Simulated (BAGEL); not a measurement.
**B3LYP/6-31G(d) (density fitting with qzvpp-jkfit, spherical functions) run of Si2H5OF (SMILES O[SiH2][SiH2]F)**

What is the energy change on altering one bond length of Si2H5OF at B3LYP/6-31G* (density fitting with qzvpp-jkfit, spherical functions)? 

Program for the calculation: BAGEL 1.2.2.

3 further runs of the same task are left out: 1 that didn't finish, 2 set aside as unsound or not needed.

## (1) Starting point

The species is Si2H5OF (9 atoms), meant as a singlet with charge 0. SMILES: `O[SiH2][SiH2]F`. Geometry: relaxed at PBE0-D4/def2-TZVP. This is one conformer, not always the lowest.

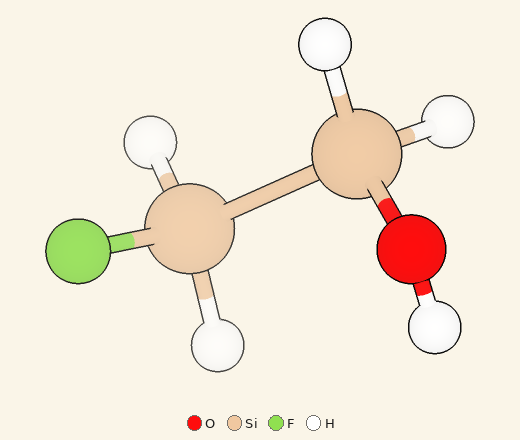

The structure, seen from a chosen angle (oxygen red, silicon light orange, fluorine green, hydrogen white).

## (2) The energy at B3LYP/6-31G(d) (density fitting with qzvpp-jkfit, spherical functions)

calc.json

```json
{ "bagel" : [

{
  "title" : "molecule",
  "basis" : "6-31gs.json",
  "df_basis" : "qzvpp-jkfit",
  "angstrom" : true,
  "geometry" : [
    { "atom" : "O", "xyz" : [   -0.736600,    1.478100,   -1.289100 ] },
    { "atom" : "Si", "xyz" : [    0.519200,    0.652700,   -0.604800 ] },
    { "atom" : "Si", "xyz" : [   -0.171900,   -1.086100,    0.820800 ] },
    { "atom" : "F", "xyz" : [   -0.961500,   -2.225600,    0.008000 ] },
    { "atom" : "H", "xyz" : [   -1.388700,    1.870700,   -0.707600 ] },
    { "atom" : "H", "xyz" : [    1.385300,    1.547800,    0.220500 ] },
    { "atom" : "H", "xyz" : [    1.318300,    0.125300,   -1.737200 ] },
    { "atom" : "H", "xyz" : [    1.000300,   -1.724100,    1.479000 ] },
    { "atom" : "H", "xyz" : [   -1.090400,   -0.581300,    1.879500 ] }
  ]
},
{
  "title" : "ks",
  "xc_func" : "b3lyp"
},
{
  "title" : "print",
  "file" : "orbitals.molden",
  "orbitals" : true
}

]}
```

The basis set 6-31G* is read from a file made from the Basis Set Exchange's data (not shown).

The run is started by

```console
$ BAGEL_NUM_THREADS=1 BAGEL calc.json > calc.out
```

The program printed:

```text
* using 1 threads per process

  ===============================================================
  ===============================================================

  *** Geometry ***

  { "atom" : "O", "xyz" : [     -1.391972,      2.793204,     -2.436046 ] },
  { "atom" : "Si", "xyz" : [      0.981146,      1.233424,     -1.142906 ] },
  { "atom" : "Si", "xyz" : [     -0.324844,     -2.052432,      1.551087 ] },
  { "atom" : "F", "xyz" : [     -1.816972,     -4.205774,      0.015118 ] },
  { "atom" : "H", "xyz" : [     -2.624263,      3.535111,     -1.337170 ] },
  { "atom" : "H", "xyz" : [      2.617838,      2.924918,      0.416685 ] },
  { "atom" : "H", "xyz" : [      2.491226,      0.236783,     -3.282832 ] },
  { "atom" : "H", "xyz" : [      1.890293,     -3.258077,      2.794905 ] },
  { "atom" : "H", "xyz" : [     -2.060557,     -1.098498,      3.551740 ] },

  Number of auxiliary basis functions:      500

  Since a DF basis is specified, we compute 2- and 3-index integrals:
    o Being stored without compression. Storage requirement is 0.022 GB

  Number of basis functions:       74
  Number of electrons      :       50

    * METHOD: MOLECULE                             0.26

  *** Kohn-Sham DFT ***

    * Removing 15287 points whose weight is below 1.00e-10
    * Grid points: 118867

  === Nuclear Repulsion ===
   222.2607047634

       - DIIS with orbital gradients will be used.

  === KS iteration (b3lyp / 6-31gs.json) ===
      0       -731.67994566          0.12625043           0.43
      1       -711.88394311          0.11355633           0.57
      2       -709.85347756          0.16945911           0.42
      3       -742.46656564          0.12700520           0.44
      4       -750.44146060          0.09949920           0.47
      5       -753.04055854          0.08906618           0.45
      6       -752.30574190          0.09369524           0.40
      7       -724.91942259          0.16988167           0.40
      8       -756.82800694          0.02362063           0.40
      9       -756.90388211          0.02286507           0.39
     10       -757.11230918          0.00636275           0.40
     11       -757.12829454          0.00136713           0.41
     12       -757.12916825          0.00049349           0.39
     13       -757.12927539          0.00005336           0.40
     14       -757.12927664          0.00000870           0.40
     15       -757.12927668          0.00000239           0.39
     16       -757.12927668          0.00000061           0.40
     17       -757.12927668          0.00000017           0.40
     18       -757.12927668          0.00000005           0.41
     19       -757.12927668          0.00000001           0.39
     20       -757.12927668          0.00000000           0.39
    * SCF iteration converged.

    * Permanent dipole moment:
           (   -0.020887,    -0.539485,    -0.619918) a.u.

    * METHOD: KS                                   9.43

    * METHOD: PRINT                                0.02

  ===============================================================
```

Run time: 10 s. Hardware: 1 thread of AMD EPYC 7B13 (Zen 3), shared host; peak memory 0.44 GiB.

## (3) The distorted shape at the same level

input.json

```json
{ "bagel" : [

{
  "title" : "molecule",
  "basis" : "6-31gs.json",
  "df_basis" : "qzvpp-jkfit",
  "angstrom" : true,
  "geometry" : [
    { "atom" : "O", "xyz" : [      -1.429508,       0.761991,      -1.949367 ] },
    { "atom" : "Si", "xyz" : [      -0.173708,      -0.063409,      -1.265067 ] },
    { "atom" : "Si", "xyz" : [      -0.864808,      -1.802209,       0.160533 ] },
    { "atom" : "F", "xyz" : [      -1.654408,      -2.941709,      -0.652267 ] },
    { "atom" : "H", "xyz" : [      -2.081608,       1.154591,      -1.367867 ] },
    { "atom" : "H", "xyz" : [       1.385300,       1.547800,       0.220500 ] },
    { "atom" : "H", "xyz" : [       0.625392,      -0.590809,      -2.397467 ] },
    { "atom" : "H", "xyz" : [       0.307392,      -2.440209,       0.818733 ] },
    { "atom" : "H", "xyz" : [      -1.783308,      -1.297409,       1.219233 ] }
  ]
},

{ "title" : "ks", "xc_func" : "b3lyp" },

{ "title" : "print", "file" : "orbitals.molden", "orbitals" : true }

]}
```

The basis set 6-31G* is read from a file made from the Basis Set Exchange's data (not shown).

The run is started by

```console
$ BAGEL_NUM_THREADS=1 BAGEL input.json > input.out
```

The program printed:

```text
* using 1 threads per process

  ===============================================================
  ===============================================================

  *** Geometry ***

  { "atom" : "O", "xyz" : [     -2.701379,      1.439954,     -3.683770 ] },
  { "atom" : "Si", "xyz" : [     -0.328261,     -0.119826,     -2.390630 ] },
  { "atom" : "Si", "xyz" : [     -1.634250,     -3.405681,      0.303363 ] },
  { "atom" : "F", "xyz" : [     -3.126378,     -5.559024,     -1.232606 ] },
  { "atom" : "H", "xyz" : [     -3.933669,      2.181861,     -2.584894 ] },
  { "atom" : "H", "xyz" : [      2.617838,      2.924918,      0.416685 ] },
  { "atom" : "H", "xyz" : [      1.181820,     -1.116467,     -4.530556 ] },
  { "atom" : "H", "xyz" : [      0.580887,     -4.611327,      1.547181 ] },
  { "atom" : "H", "xyz" : [     -3.369964,     -2.451748,      2.304016 ] },

  Number of auxiliary basis functions:      500

  Since a DF basis is specified, we compute 2- and 3-index integrals:
    o Being stored without compression. Storage requirement is 0.022 GB

  Number of basis functions:       74
  Number of electrons      :       50

    * METHOD: MOLECULE                             0.26

  *** Kohn-Sham DFT ***

    * Removing 14560 points whose weight is below 1.00e-10
    * Grid points: 119594

  === Nuclear Repulsion ===
   218.6968510843

       - DIIS with orbital gradients will be used.

  === KS iteration (b3lyp / 6-31gs.json) ===
      0       -731.77225793          0.12533943           0.44
      1       -713.36223750          0.11455734           0.72
      2       -710.21855065          0.17187237           0.38
      3       -739.73001972          0.13373168           0.40
      4       -751.09328949          0.09426426           0.38
      5       -753.67636738          0.07627289           0.38
      6       -753.59421261          0.07646401           0.40
      7       -733.36429051          0.14053679           0.41
      8       -756.51308583          0.03164765           0.38
      9       -756.53027962          0.02135176           0.38
     10       -756.93893068          0.01047243           0.39
     11       -757.01071140          0.00340030           0.38
     12       -757.01747095          0.00080622           0.39
     13       -757.01771465          0.00043131           0.39
     14       -757.01784013          0.00013507           0.39
     15       -757.01785069          0.00003102           0.39
     16       -757.01785105          0.00001498           0.39
     17       -757.01785116          0.00000469           0.39
     18       -757.01785116          0.00000277           0.39
     19       -757.01785117          0.00000054           0.38
     20       -757.01785117          0.00000054           0.39
     21       -757.01785117          0.00000019           0.38
     22       -757.01785117          0.00000004           0.38
     23       -757.01785117          0.00000004           0.41
     24       -757.01785117          0.00000001           0.39
    * SCF iteration converged.

    * Permanent dipole moment:
           (    0.571101,     0.068428,    -0.218261) a.u.

    * METHOD: KS                                  10.81

    * METHOD: PRINT                                0.02

  ===============================================================
```

Run time: 11 s. Hardware: 1 thread of AMD EPYC 7B13 (Zen 3), shared host; peak memory 0.45 GiB.

## (4) Summary of results

At B3LYP/6-31G* (density fitting with qzvpp-jkfit, spherical functions):

| quantity | value |
| --- | --- |
| first shape: total energy | -757.12928 Eh |
| first shape: dipole moment | 2.09 D |
| first shape: HOMO energy | -7.50 eV |
| first shape: LUMO energy | -0.48 eV |
| first shape: HOMO–LUMO gap | 7.01 eV |
| distorted shape: total energy | -757.01785 Eh |
| distorted shape: dipole moment | 1.56 D |
| distorted shape: HOMO energy | -6.52 eV |
| distorted shape: LUMO energy | -2.61 eV |
| distorted shape: HOMO–LUMO gap | 3.91 eV |
| energy change with the Si2–H6 bond stretched from 1.494 to 2.689 Å | 3.032 eV |

In words: One bond (distorted shape) is far stretched, which a spin-restricted single reference describes badly; a broken-symmetry solution may lie lower. With the Si2–H6 bond stretched from 1.494 to 2.689 Å the energy rises by 3.03 eV (70 kcal/mol). The first shape isn't relaxed at this level, so the change isn't measured from a minimum. A restricted reference can't describe the breaking bond well at this length.
